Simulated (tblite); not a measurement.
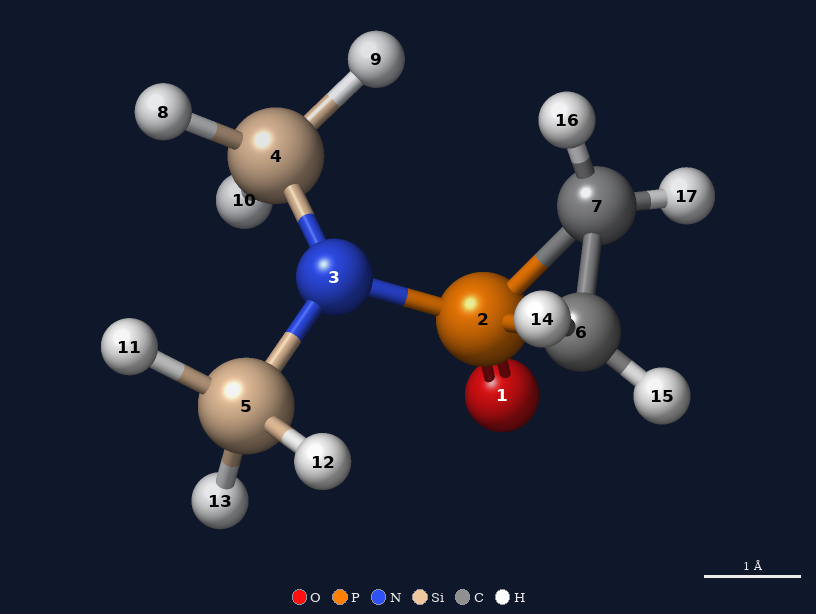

Atoms carry their numbers in the input. The computed structure is the end point of a GFN2-xTB optimisation. A GFN2-xTB frequency run at this geometry shows a minimum.

Estimate the angles O1–P2–N3, O1–P2–C7, P2–N3–Si4, P2–C7–H17, N3–P2–C6, N3–Si5–H12, N3–Si5–H13, C6–P2–C7, C6–C7–H16, C6–C7–H17, C7–C6–H14, C7–C6–H15.

```csv
angle,degrees
O1–P2–N3,117.9
O1–P2–C7,124.0
P2–N3–Si4,112.5
P2–C7–H17,118.4
N3–P2–C6,111.1
N3–Si5–H12,105.5
N3–Si5–H13,112.6
C6–P2–C7,52.0
C6–C7–H16,114.9
C6–C7–H17,115.3
C7–C6–H14,114.9
C7–C6–H15,115.4
```
